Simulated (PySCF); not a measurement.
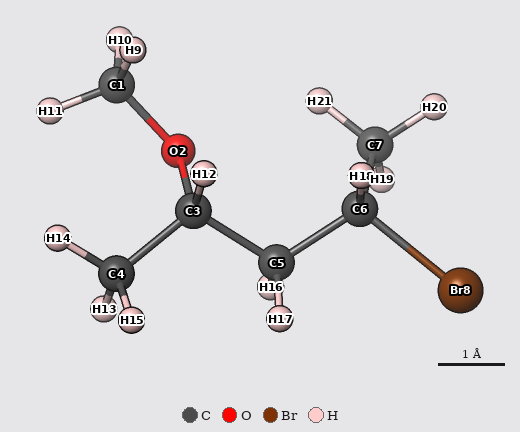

The input geometry (ball-and-stick view, seen at a tilt; atoms are numbered from 1 in the order of the input).

## Spin–spin coupling calculation of C$_{6}$H$_{13}$BrO

System: C$_{6}$H$_{13}$BrO.
Method: B3LYP/6-31G* H:pcJ-1 indirect spin-spin coupling, non-relativistic, gas phase (PySCF 2.14.0).

The geometry comes from this level: GFN2-xTB.

### Output
```
coarse grid: 75728 points
cycle   1  E = -2885.4788094449  dE = -3.930e-01  |g| = 6.733e-01  |ddm| = 3.693e+00
cycle   2  E = -2885.3832711064  dE =  9.554e-02  |g| = 9.735e-01  |ddm| = 1.528e+00
cycle   3  E = -2885.5755153058  dE = -1.922e-01  |g| = 1.300e-01  |ddm| = 1.012e+00
cycle   4  E = -2885.5787355345  dE = -3.220e-03  |g| = 3.998e-02  |ddm| = 1.338e-01
cycle   5  E = -2885.5790818935  dE = -3.464e-04  |g| = 7.622e-03  |ddm| = 3.450e-02
cycle   6  E = -2885.5790932941  dE = -1.140e-05  |g| = 2.853e-03  |ddm| = 1.013e-02
cycle   7  E = -2885.5790952003  dE = -1.906e-06  |g| = 6.171e-04  |ddm| = 3.155e-03
final grid: 161368 points
cycle   8  E = -2885.5791005549  dE =  6.395e-08  |g| = 1.004e-03  |ddm| = 2.859e-03
cycle   9  E = -2885.5791000770  dE =  4.779e-07  |g| = 1.688e-03  |ddm| = 3.021e-03
cycle  10  E = -2885.5791008314  dE = -7.544e-07  |g| = 6.111e-05  |ddm| = 1.824e-03
cycle  11  E = -2885.5791008324  dE = -9.895e-10  |g| = 1.424e-05  |ddm| = 8.418e-05
```

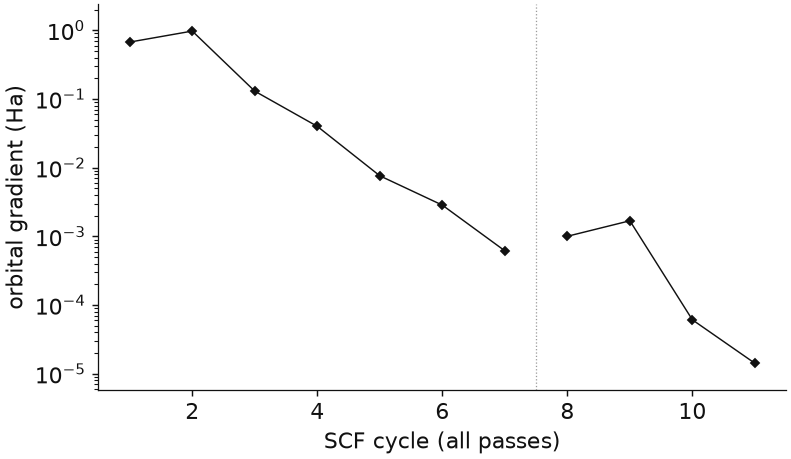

Convergence of the self-consistent field: orbital gradient against the SCF cycle. The dotted line marks the change from a coarse to the final integration grid. The first 7 cycles use a coarse grid, the final grid takes over at cycle 8, and the field converges after 11 cycles in all.

```
converged SCF energy = -2885.5791008324

Indirect spin-spin couplings (Hz)
  i      j    bonds     total        FC       PSO       DSO        SD
  8 H    9 H    2    -12.555   -11.985     1.887    -2.457         -
  8 H   10 H    2     -8.497    -8.010     1.796    -2.283         -
  8 H   11 H    4      0.748     0.001    -1.489     2.236         -
  8 H   12 H    5     -0.395    -0.020     0.936    -1.311         -
  8 H   14 H    5     -0.314    -0.069     0.648    -0.893         -
  8 H   15 H    5     -0.268     0.026     0.893    -1.187         -
  8 H   16 H    5     -0.326    -0.143     0.715    -0.899         -
  8 H   17 H    6      0.369     0.030    -0.362     0.701         -
  8 H   20 H    7      0.298     0.022    -0.608     0.885         -
  9 H   10 H    2    -12.044   -11.497     1.905    -2.452         -
  9 H   11 H    4     -0.822    -0.339     1.073    -1.555         -
  9 H   12 H    5     -0.207     0.095     0.692    -0.994         -
  9 H   13 H    5     -0.387    -0.070     0.703    -1.020         -
  9 H   14 H    5     -0.569    -0.099     1.111    -1.580         -
  9 H   15 H    5     -0.214    -0.061     0.563    -0.716         -
  9 H   20 H    7      0.383     0.019    -0.830     1.195         -
 10 H   11 H    4      0.321     0.430     0.322    -0.431         -
 10 H   13 H    5      0.448    -0.349    -1.893     2.690         -
 10 H   14 H    5     -0.454    -0.212     0.660    -0.902         -
 10 H   15 H    5     -0.210    -0.026     0.604    -0.788         -
 10 H   16 H    5     -0.332    -0.117     0.782    -0.997         -
 10 H   18 H    7     -0.185     0.005     0.621    -0.811         -
 10 H   19 H    7     -0.189     0.055     0.721    -0.965         -
 10 H   20 H    7     -0.205     0.009     0.580    -0.794         -
 11 H   12 H    3     11.942    12.739     1.734    -2.531         -
 11 H   13 H    3      4.688     4.599     0.028     0.061         -
 11 H   14 H    3      1.818     1.702     0.128    -0.012         -
 11 H   15 H    3      9.487    10.110     1.632    -2.255         -
 11 H   16 H    3      1.148     0.892     0.229     0.028         -
 11 H   17 H    4      0.773    -0.367    -1.627     2.767         -
 11 H   18 H    5     -0.234    -0.020     0.773    -0.987         -
 11 H   20 H    5      0.297     0.008    -0.464     0.752         -
 12 H   13 H    2    -13.058   -12.683     1.968    -2.342         -
 12 H   14 H    2    -14.066   -13.657     2.015    -2.424         -
 12 H   15 H    4      0.431    -0.168    -0.977     1.577         -
 12 H   19 H    6     -0.239     0.014     0.681    -0.933         -
 13 H   14 H    2    -14.535   -14.164     2.024    -2.395         -
 13 H   15 H    4     -0.769    -0.441     0.984    -1.312         -
 13 H   16 H    4      0.790     1.034     0.931    -1.175         -
 13 H   17 H    5     -0.168    -0.127     0.522    -0.563         -
 13 H   18 H    6     -0.152     0.050     0.640    -0.842         -
 13 H   19 H    6     -0.181     0.067     0.690    -0.938         -
 13 H   20 H    6     -0.163    -0.006     0.509    -0.666         -
 14 H   16 H    4      1.320     0.451    -1.437     2.305         -
 14 H   17 H    5      0.170     0.029     0.135     0.006         -
 14 H   18 H    6     -0.183    -0.001     0.574    -0.756         -
 14 H   19 H    6     -0.268     0.003     0.668    -0.938         -
 14 H   20 H    6     -0.215    -0.010     0.624    -0.828         -
 15 H   16 H    2    -14.221   -14.577     1.450    -1.094         -
 15 H   17 H    3     11.852    12.353     1.629    -2.130         -
 15 H   18 H    4      0.595    -0.339    -1.244     2.178         -
 15 H   19 H    4     -0.271     0.001     0.975    -1.247         -
 16 H   17 H    3      2.503     1.991     0.222     0.290         -
 16 H   18 H    4     -0.583    -0.352     0.819    -1.050         -
 16 H   19 H    4      1.883     2.418     1.159    -1.694         -
 16 H   20 H    4     -0.335     0.008     1.070    -1.413         -
 17 H   18 H    3     13.412    13.974     1.712    -2.274         -
 17 H   19 H    3      5.252     4.696     0.058     0.498         -
 17 H   20 H    3      2.674     2.290     0.197     0.187         -
 18 H   19 H    2    -13.127   -13.196     1.963    -1.894         -
 18 H   20 H    2    -15.441   -15.439     1.750    -1.752         -
 19 H   20 H    2    -13.943   -13.852     1.925    -2.016         -
```

This output came from the following input.

### The input
```
{"job": {"xc": "B3LYP", "basis": {"default": "6-31G*", "H": "pcJ-1"}, "nuclei": ["H", "F", "P", "Si", "B"], "kind": "j"}, "charge": 0, "multiplicity": 1}
C      1.794655    -0.004626     1.676478
O      0.632995    -0.349110     0.967200
C      0.676626    -0.097382    -0.426257
C      1.586353    -1.085341    -1.162708
C     -0.757225    -0.206546    -0.963904
C     -1.641735     0.963035    -0.554821
C     -2.112316     0.913613     0.882440
Br    -3.233963     0.980507    -1.737118
H      2.084937     1.035909     1.482335
H      1.551669    -0.121041     2.731412
H      2.638156    -0.658653     1.432586
H      1.054252     0.927802    -0.593876
H      1.247786    -2.102053    -0.979365
H      2.614404    -0.991899    -0.822365
H      1.562368    -0.889010    -2.230783
H     -1.190941    -1.139195    -0.598202
H     -0.702993    -0.254922    -2.053183
H     -1.143485     1.911311    -0.771980
H     -2.713834     0.023249     1.055833
H     -2.709266     1.790732     1.125868
H     -1.247362     0.873211     1.539939
```

The first line tells a small driver script what to run in PySCF; the rest is the geometry in Å.

Launched with:
```bash
OMP_NUM_THREADS=1 python <driver script> task.json out
```

### Summary

| quantity | value |
| --- | --- |
| outcome | converged |
| total energy | −2885.579101 hartree |
| HOMO | −7.15 eV |
| LUMO | −0.03 eV |
| dipole moment | 3.39 D |
| hardware | 1 CPU thread, shared host |
| wall time | 87 s |
| peak memory | 1.3 GiB |

### Remarks

Spin–orbit coupling is left out, which matters for the heavy atoms.

Hardware used: one thread of Arm Neoverse V1. The machine was shared with other jobs.
